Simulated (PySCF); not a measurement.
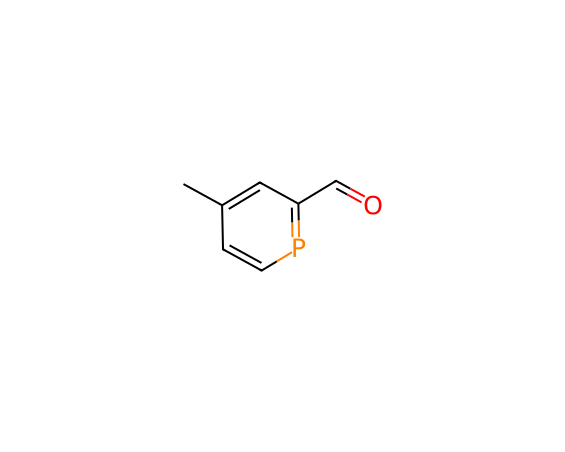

The computed structure is the end point of a GFN2-xTB optimisation. No frequency run is at hand to confirm it as a minimum. Method: CAM-B3LYP/def2-SVPD, gas phase (PySCF 2.14.0). Excitations: vertical, linear response.

Computed properties:

The species is C₇H₇OP (`Cc1ccpc(C=O)c1`).
- dipole moment: 5.02 D
- HOMO energy (Kohn–Sham orbital): −8.28 eV
- LUMO energy (Kohn–Sham orbital): −1.42 eV
- HOMO–LUMO gap: 6.85 eV
- mean static polarisability: 109.6 bohr³
- lowest vertical singlet excitation: 3.55 eV
- its oscillator strength: 0.002
- brightest of the 8 lowest singlets: 5.71 eV
- its oscillator strength: 0.56

The geometry is semi-empirical. Around P such bond lengths and angles can be off by a tenth of an ångström or more and by several degrees, and values that hang on the shape move with them.

Timing: the TDDFT CAM-B3LYP/def2-SVPD run behind this (16 atoms in its input) needed 2.1 min (wall time) on one thread of Arm Neoverse N1, with a peak memory of 1.1 GiB. The host was shared with other jobs, which can slow a run.
